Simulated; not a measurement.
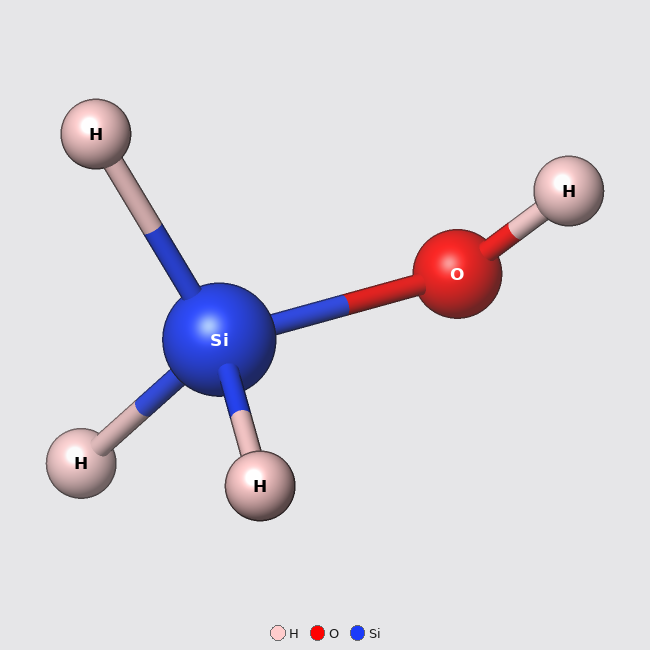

The computed structure is the end point of a PBE0-D4/def2-TZVP optimisation. Level of theory: RKS PBE0-D4/def2-TZVPP.

Q: Estimate the LUMO energy (Kohn–Sham orbital).

A: 0.04 eV.

Q: What is the HOMO energy (Kohn–Sham orbital)?

A: −8.73 eV.

Timing: the PBE0-D4/def2-TZVPP run behind this (6 atoms in its input) took 2.3 s on 4 threads of AMD EPYC. The host was shared, so the time is rough. The program was a development build.
